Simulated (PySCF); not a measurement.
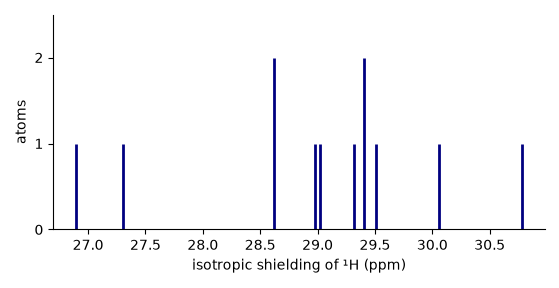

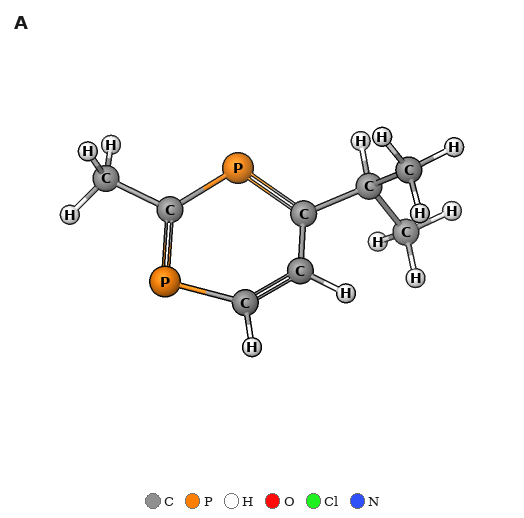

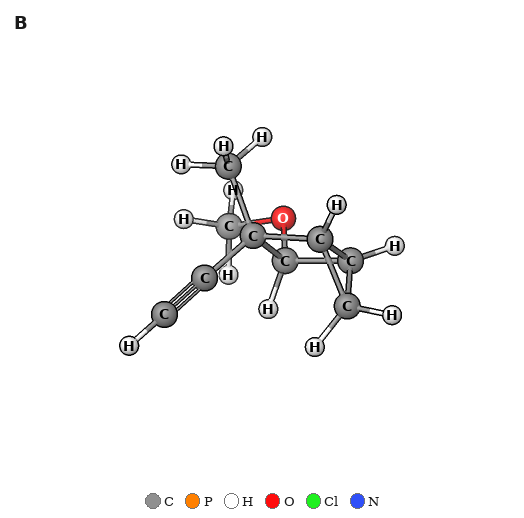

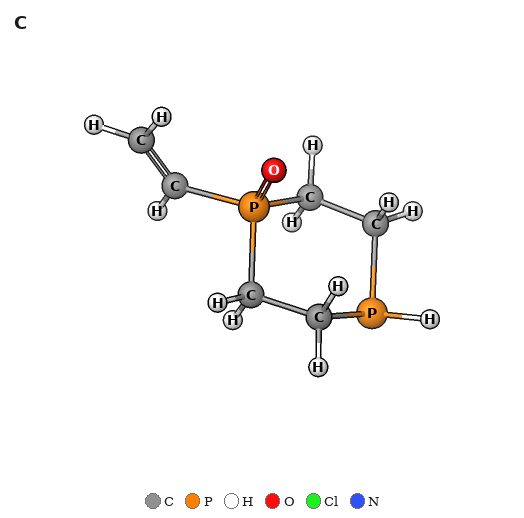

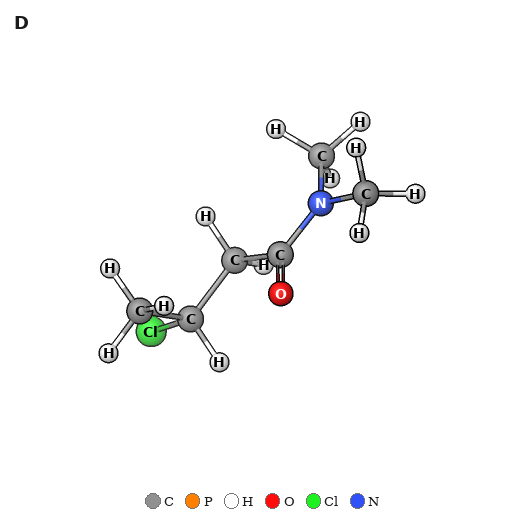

The sticks are computed shieldings of one of the molecules, for one fixed geometry (GFN2-xTB) with near-equal lines merged to their mean. Low shielding means a high chemical shift. Method: GIAO PBE0/pcSseg-1 NMR shielding, non-relativistic, gas phase (PySCF 2.14.0).

Question: Match the spectrum to a structure.

Answer: D, `C[C@@H](Cl)CC(=O)N(C)C`. Its 12 H atoms give lines at 26.89, 27.30, 28.62 (2 atoms), 28.97, 29.02, 29.31, 29.41 (2 atoms), 29.51, 30.06, 30.78 ppm.

The geometry is semi-empirical. Around P such bond lengths and angles can be off by a tenth of an ångström or more and by several degrees, and values that hang on the shape move with them.

Time and hardware: 4 timed runs behind this (PBE0/pcSseg-1 NMR shielding; inputs of 21 to 22 atoms) took 43 s to 1.8 min of wall time each, on one thread of various Arm Neoverse processors. The hosts were shared, so the times are rough.
